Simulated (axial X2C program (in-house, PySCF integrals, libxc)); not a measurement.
# Relativistic diatomic calculation, with input and output: SnPd⁺

System: SnPd⁺, single determinant with Ω = 1/2.
Method: r2SCAN0, two-component X2C with atomic mean-field Coulomb and Gaunt terms, Sn dyall-v3z, Pd dyall-v3z (cores contracted) (axial X2C program (in-house, PySCF integrals, libxc)).

**The input**
```
{"zs": [50, 46], "q": 1, "bas": ["dyall-v3z", "dyall-v3z"], "levels": ["PBE0", "HF", "B97-3", "r2SCAN0"], "cc": false, "r0": 2.6, "npts": 10, "nst": 2, "ntry": 6}
```

The line is the task of a batch: nuclear charges, charge, bases, the levels to run, a first guess of the distance and further settings. This report covers r2SCAN0 with spin-orbit coupling. The log is that of the reference distance 2.436 Å.

Hardware: 1 thread of Arm Neoverse N1, 98 GiB of memory available, shared host.

Launched within a batch (the task file carries these settings):
```bash
python <driver script> task.json out
```

**Output**
```
two-component X2C + atomic mean field  r2SCAN0
basis functions 226  fitting functions 1218  grid points 5801
iter        total energy     max residual
   1     -11216.992930975     1.73e-01
   2     -11216.997035351     5.66e-03
   3     -11216.997313931     1.79e-02
   4     -11216.997429327     1.56e-03
   5     -11216.997449734     2.73e-03
   6     -11216.997463068     1.62e-03
   7     -11216.997465845     8.73e-05
   8     -11216.997466085     9.13e-05
   9     -11216.997466144     4.00e-05
  10     -11216.997466154     1.29e-05
  11     -11216.997466156     7.91e-06
converged
one-electron -16414.65594889  Coulomb 5015.85206729  exact exchange -76.60132832  xc functional -235.08730157  nuclear repulsion 499.63365563  atomic mean-field constant -6.13861030
```

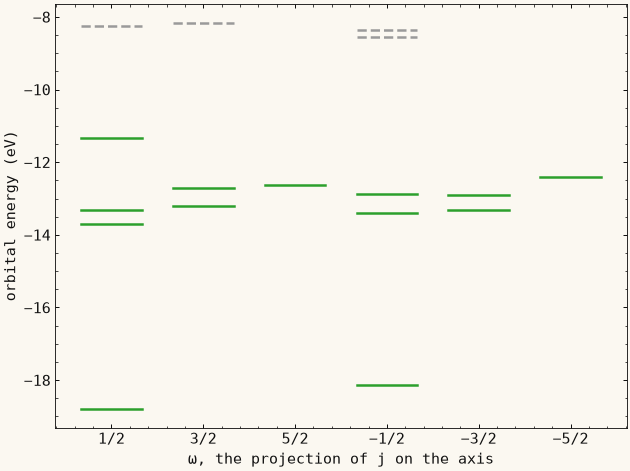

**Figure 1.** Orbital energies near the frontier at 2.44 Å, filled (solid) and empty (dashed). The highest filled spinor (1/2; 55 % Sn p, 26 % Pd s) lies at −11.34 eV, the lowest empty one (−1/2; 63 % Sn p, 19 % Pd d) at −8.54 eV.

**Outcome**

- outcome: not converged in a step after the SCF shown
- wall time: 37 s
- peak memory: 0.56 GiB

**Diagnosis**

The SCF whose log is shown converged, but a later step did not. The run therefore gave no full result.
